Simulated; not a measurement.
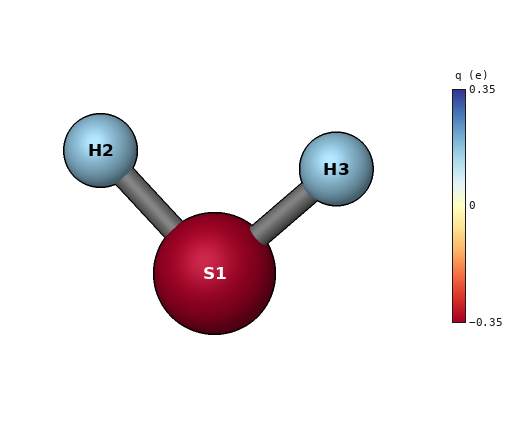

Atoms are coloured by their Mulliken charges. The geometry was computed by an optimisation with PBE0-D4/def2-TZVP. No frequency run is at hand to confirm it as a minimum. Level of theory: RKS PBE0-D4/def2-TZVP.

Give the Mulliken charges atom by atom.

```csv
atom,value (e)
S1,−0.35
H2,0.17
H3,0.17
```

Mulliken values depend strongly on the basis set and can even reverse the polarity of a bond.

Run time: the PBE0-D4/def2-TZVP relaxation behind this (3 atoms in its input) took 0.4 s of wall time on 4 threads of Intel Xeon 6975P-C. The host was shared, and the program was a development build.
